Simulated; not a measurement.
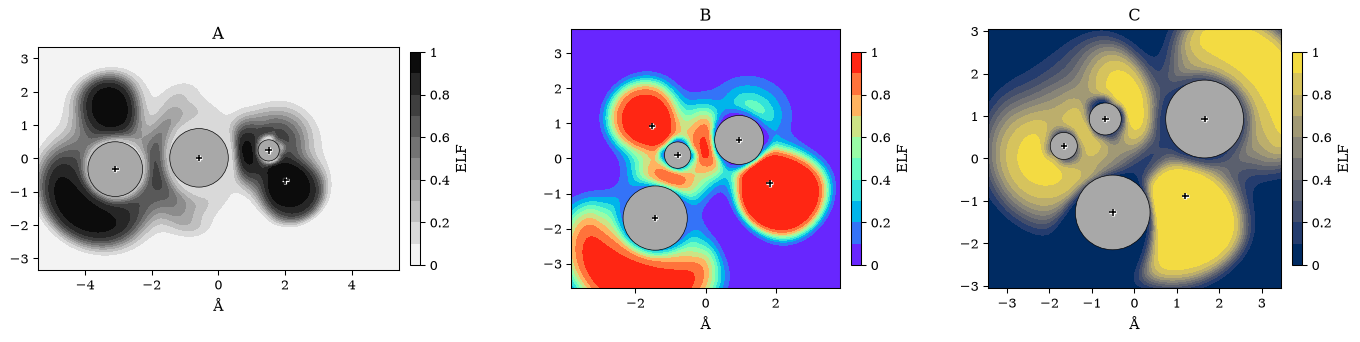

The electron localisation function of 3 systems, each on a plane through atoms (crosses mark nuclei in the plane; grey discs cover the cores).

The calculation used an electronic-structure code, isolated molecule in a Gaussian basis; Kohn-Sham density functional theory, functional PBE0.

System 1: CHGaLiN, the molecular plane. Geometry: B3LYP-D4/def2-TZVP.

```yaml
atoms:
  - { symbol: C, position_ang: [-0.9619, 0.4238, -0.3284] }
  - { symbol: Ga, position_ang: [-0.8891, -0.1254, 1.9434] }
  - { symbol: Li, position_ang: [-0.1875, -1.6158, -0.6659] }
  - { symbol: N, position_ang: [-0.7702, 0.0759, -1.4242] }
  - { symbol: H, position_ang: [-0.2706, -1.6634, 1.0867] }
```

System 2: CH₄GaSi (SMILES [SiH3][CH-][Ga]) (charge −1), the plane of atoms Ga2, C1 and Si3. Geometry: B3LYP-D3(BJ)/def2-SVPD.

```yaml
atoms:
  - { symbol: C, position_ang: [1.9361, -0.2948, -1.6691] }
  - { symbol: Ga, position_ang: [1.1306, 0.3056, -3.2896] }
  - { symbol: Si, position_ang: [1.7914, -1.9874, -1.0499] }
  - { symbol: H, position_ang: [0.9586, -2.8393, -1.9804] }
  - { symbol: H, position_ang: [1.1338, -2.2069, 0.3075] }
  - { symbol: H, position_ang: [3.0660, -2.8046, -0.8748] }
  - { symbol: H, position_ang: [2.5254, 0.4187, -1.0666] }
```

System 3: GeH₄NZn (charge +1), the plane of atoms Zn3, N2 and H4. Geometry: B3LYP-D3(BJ)/def2-SVP.

```yaml
atoms:
  - { symbol: Ge, position_ang: [4.0722, 0.5830, -2.2273] }
  - { symbol: N, position_ang: [-0.2015, 1.1439, -0.5151] }
  - { symbol: Zn, position_ang: [1.7260, 0.8596, -1.3051] }
  - { symbol: H, position_ang: [-0.4378, 2.1359, -0.3906] }
  - { symbol: H, position_ang: [-0.3204, 0.7056, 0.4064] }
  - { symbol: H, position_ang: [3.5066, -0.7716, -2.8737] }
  - { symbol: H, position_ang: [-0.9363, 0.7485, -1.1143] }
```

> Which map belongs to which system?

Panel A is system 3, GeH₄NZn: the plane holds Ge, N, Zn and H. Zn–N (2.10 Å): the ELF peaks at about 0.95 in the valence shell of N, 0.6 Å from its nucleus, and is about 0.25 at the midpoint. Panel B is system 2, CH₄GaSi: the plane holds C, Ga, Si and H. C–Si (1.81 Å): the ELF peaks at about 0.90 between the atoms; localised, covalent bonding. Panel C is system 1, CHGaLiN: the plane holds C, Ga, Li, N and H. C–N (1.17 Å): the ELF peaks at about 0.90 between the atoms; a multiple bond.

Run times: 3 timed runs behind this (inputs of 5 to 7 atoms) took 3.9 to 6.6 s of wall time each, on 2 threads of Arm Neoverse V1. Launch command: `dft run input.yaml --threads 2 --pin off --max-ram 4350MiB --events-out events.jsonl --progress --plain --runs-dir runs`. The hosts were shared, so the times are rough. The program was a development build.
